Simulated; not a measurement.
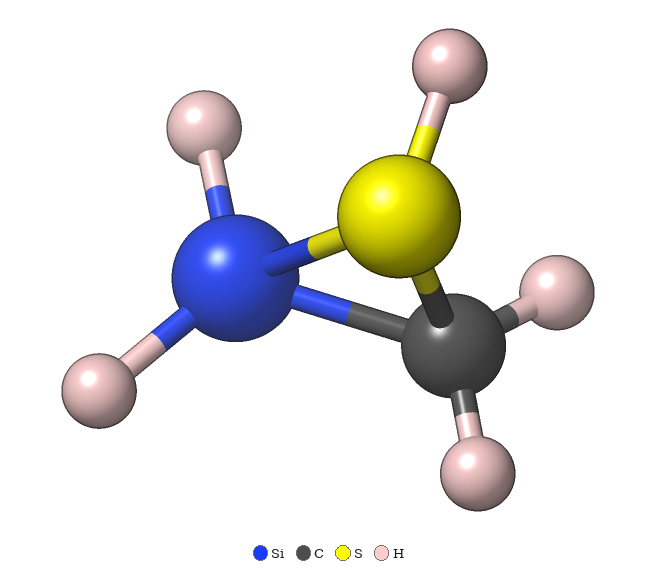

Charge +1, singlet. The computed structure is the end point of a PBE0-D4/def2-TZVP optimisation. No frequency run is at hand to confirm it as a minimum. Properties computed with RKS r2SCAN-D4/def2-TZVPP.

Question: Give the dispersion correction at this level.

Answer: −2.9 kJ/mol.

Time and hardware: the r2SCAN-D4/def2-TZVPP run behind this (8 atoms in its input) took 3.3 s on 2 threads of Arm Neoverse V2. The host was shared, and the program was a development build.
